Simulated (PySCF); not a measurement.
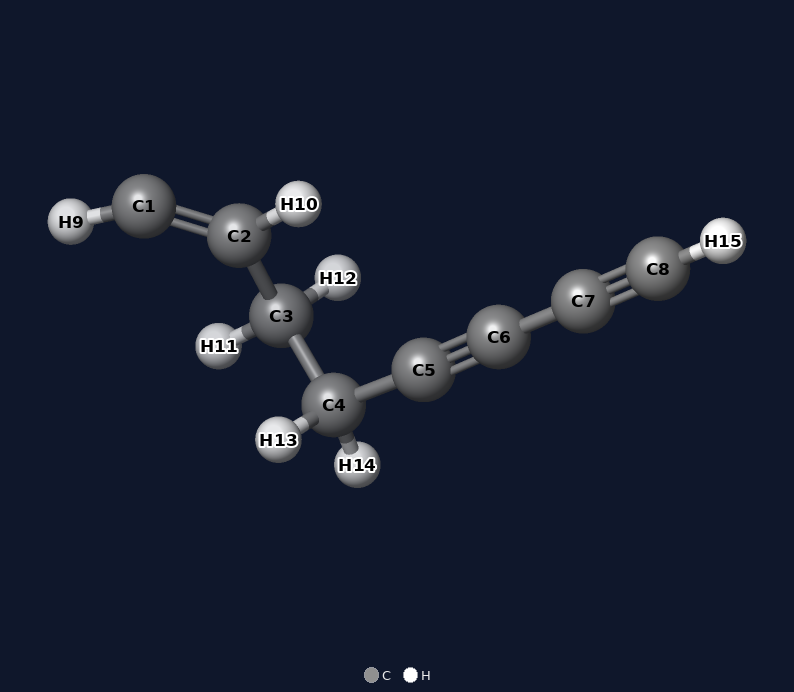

State: neutral, doublet. The geometry was computed by an optimisation with GFN2-xTB. No frequency run is at hand to confirm it as a minimum. Computed with UKS B3LYP, pcH-1 on C H, non-relativistic (PySCF 2.14.0). Fermi-contact and spin-dipolar terms alone, no spin-orbit part.

**Which nucleus has the largest dipolar (anisotropic) hyperfine coupling?**

13C at C1: principal values −81.7, −60.0, 141.7 MHz.

List the isotropic and dipolar parts for the nuclei with the largest dipolar parts, one of each equivalent set.

```json
{"atom": "C1", "isotope": "13C", "a_iso (MHz)": "317.5", "dipolar part (MHz)": "−81.7, −60.0, 141.7"}
{"atom": "H9", "isotope": "1H", "a_iso (MHz)": "38.0", "dipolar part (MHz)": "−32.5, −6.8, 39.3"}
{"atom": "C2", "isotope": "13C", "a_iso (MHz)": "−14.1", "dipolar part (MHz)": "−19.2, 2.6, 16.6"}
{"atom": "C3", "isotope": "13C", "a_iso (MHz)": "85.4", "dipolar part (MHz)": "−8.7, −7.9, 16.5"}
{"atom": "H10", "isotope": "1H", "a_iso (MHz)": "115.4", "dipolar part (MHz)": "−6.5, −5.3, 11.8"}
{"atom": "H11", "isotope": "1H", "a_iso (MHz)": "−5.6", "dipolar part (MHz)": "−6.3, −1.4, 7.7"}
{"atom": "H12", "isotope": "1H", "a_iso (MHz)": "−5.6", "dipolar part (MHz)": "−4.2, −1.6, 5.9"}
{"atom": "H13", "isotope": "1H", "a_iso (MHz)": "2.2", "dipolar part (MHz)": "−1.6, −1.2, 2.8"}
```

Timing: the PySCF run behind this (15 atoms in its input) took 82 s on one thread of Intel Xeon Platinum 8488C, with a peak memory of 0.96 GiB. The host was shared, so the time is rough.
